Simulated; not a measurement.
**ClH12NO3Si4: density, localisation and related maps**

```tsv
atom	x (Å)	y (Å)	z (Å)
Si	0.5418	0.1183	0.8388
O	0.4791	0.2063	-1.2366
Si	-0.8375	0.3966	-2.2068
O	-1.0403	0.4754	0.7982
Si	-2.2662	0.7170	1.8804
O	1.1075	-1.3863	0.6927
Si	1.3798	-2.4381	-0.5504
Cl	0.8804	0.3602	2.9217
H	1.2472	1.0639	-0.8441
N	1.6715	1.4388	0.2852
H	-1.4538	1.7386	-2.0141
H	-0.4062	0.2803	-3.6254
H	-1.8447	-0.6531	-1.9156
H	-2.3832	-0.4272	2.8143
H	-2.0481	1.9767	2.6323
H	-3.5021	0.8327	1.0688
H	1.7736	-3.7194	0.0852
H	2.4922	-1.9605	-1.4080
H	0.1597	-2.6570	-1.3638
H	2.6405	1.2763	0.5335
H	1.4087	2.3603	0.6137
```

A transition-state structure; geometry: PBE0-D4/def2-TZVP.

Computed with RKS PBE0-D4/def2-TZVPP.

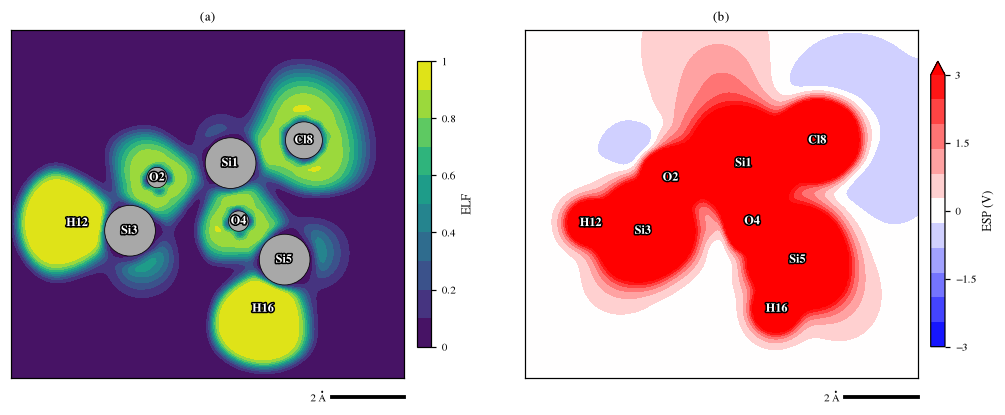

Figure 1. (a) electron localisation function; (b) molecular electrostatic potential on the plane of atoms O4, Si5 and H16. Grey discs cover the atomic cores in the ELF map.

**Interpret the plot.**

The section cuts through Si, O, Cl and H sites. Si–O (1.62 Å): the ELF peaks at about 0.85 between the atoms (a short, strongly polar bond). Si–Cl (2.12 Å): the ELF peaks at about 0.90 between the atoms, as expected for a polar covalent bond. Si–H (1.49 Å): the ELF climbs to about 1 towards the hydrogen, as it does in any bond to H. The ELF also peaks beside Cl8, away from the bonds: lone-pair regions. In this plane, outside the dense part of the molecule, the potential is most negative (−0.8 V) near O2.

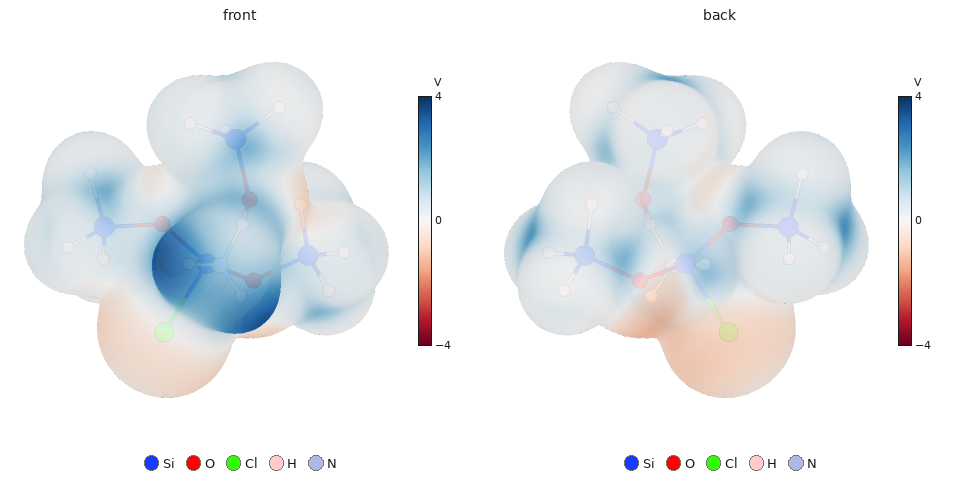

Figure 2. The electrostatic potential painted on the density surface at 0.004 e/bohr³, seen from the front and from behind; red is negative and blue positive.

**Which sites attract a positive test charge, and which a negative one?**

A positive charge is drawn to the negative regions and a negative charge to the positive ones. The most negative region (about −1.1 V, or −25 kcal/mol for a unit charge) lies over O6, the most positive (about +3.4 V, or +78 kcal/mol for a unit charge) over H20 and H21. O6 is a likely acceptor of a hydrogen bond.

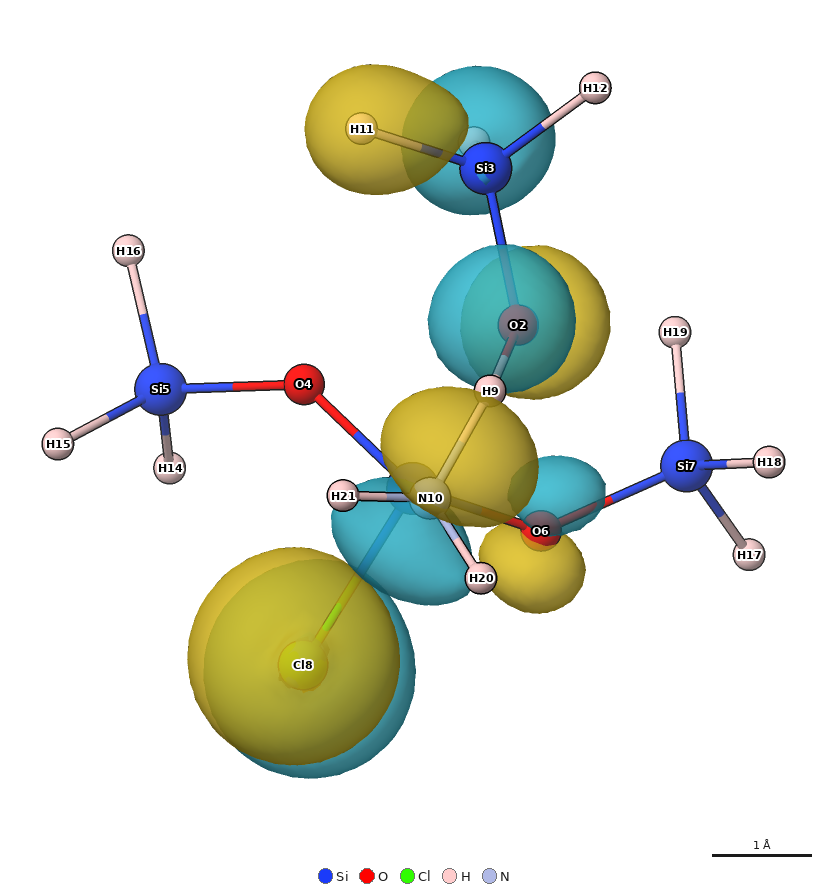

Figure 3. One frontier orbital at ±0.1 Å⁻³ᐟ² (yellow and cyan are the two phases), seen across its widest extent.

**Which orbital is it: HOMO or LUMO?**

The HOMO, at −8.37 eV. By Hirshfeld shares it lies mainly on Cl8 (about 45 %), O2 (about 15 %), N10 (about 15 %) and Si3 (about 5 %); largely a combination of lone pairs on Cl8, O2 and N10.

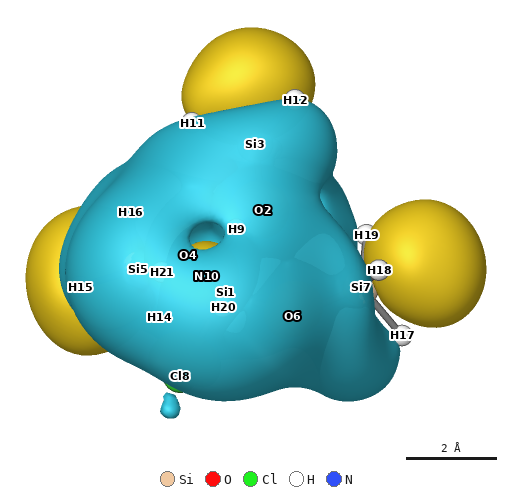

Figure 4. One frontier orbital at ±0.04 Å⁻³ᐟ² (yellow and cyan are the two phases), seen at a tilt.

**Which orbital is it: HOMO or LUMO?**

The LUMO, at −0.28 eV. Its weight (Hirshfeld) is mainly on Si5 (about 15 %), Si7 (about 10 %), Si3 (about 10 %), H21 (about 10 %), Si1 (about 10 %) and N10 (about 10 %).

The PBE0-D4/def2-TZVPP run behind this (21 atoms in its input) took 3.9 s on one NVIDIA H100 GPU, with 4 threads of AMD EPYC 7R13. Launch command: `dft run in.yaml --threads 4 --pin off --events-out ev --progress --plain --max-ram 46080MiB --backend cuda --devices 0, --max-vram 37GiB`. The host and GPU were shared, so the time is rough. The program was a development build.
